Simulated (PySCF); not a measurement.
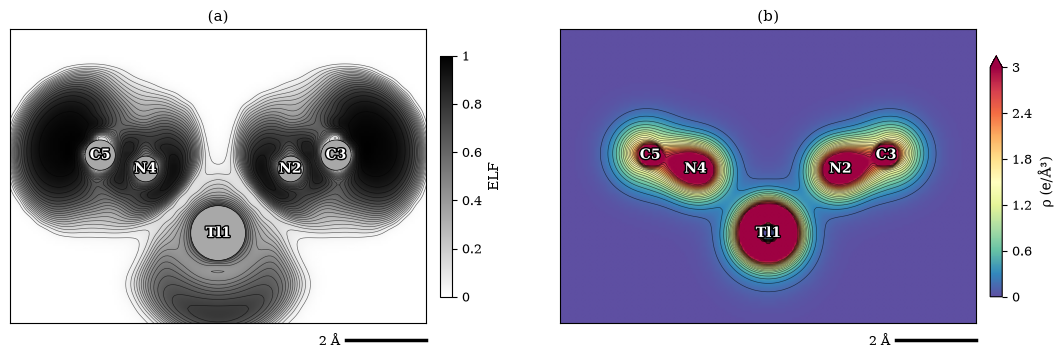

Figure. C$_{2}$N$_{2}$Tl (charge −1). (a) ELF; (b) electron density on the molecular plane. Grey discs cover the atomic cores in the ELF map.

Core potentials replace the inner electrons of Tl.

The calculation used RKS r2SCAN, Tl def2-SVP with ECP60, N def2-SVP, C def2-SVP; non-relativistic Hamiltonian with scalar-relativistic core potentials where named; density fitting (PySCF 2.14.0).

```json
{"atom": "Tl", "x (Å)": "-1.3394", "y (Å)": "0.1284", "z (Å)": "0.0000"}
{"atom": "N", "x (Å)": "0.2478", "y (Å)": "-0.0238", "z (Å)": "1.8018"}
{"atom": "C", "x (Å)": "0.5901", "y (Å)": "-0.0566", "z (Å)": "2.9335"}
{"atom": "N", "x (Å)": "0.2478", "y (Å)": "-0.0238", "z (Å)": "-1.8018"}
{"atom": "C", "x (Å)": "0.5901", "y (Å)": "-0.0566", "z (Å)": "-2.9335"}
```

Read the bonding off the picture.

- The plane passes through Tl, N and C nuclei.
- C–N (1.18 Å): ρ is about 3.4 e/Å³ halfway; the ELF peaks at about 0.90 between the atoms: a short, multiple covalent bond.
- Tl–N (2.41 Å): ρ at the midpoint is about 0.37 e/Å³; the ELF peaks at about 0.90 in the valence shell of N, 0.6 Å from its nucleus, and drops to about 0.10 between the two atoms.
- The ELF also peaks beside C5 and C3, away from the bonds: lone-pair regions.

Time and hardware: the PySCF run behind this (5 atoms in its input) took 14 s on 2 threads of Arm Neoverse V1. The host was shared, so the time is rough.
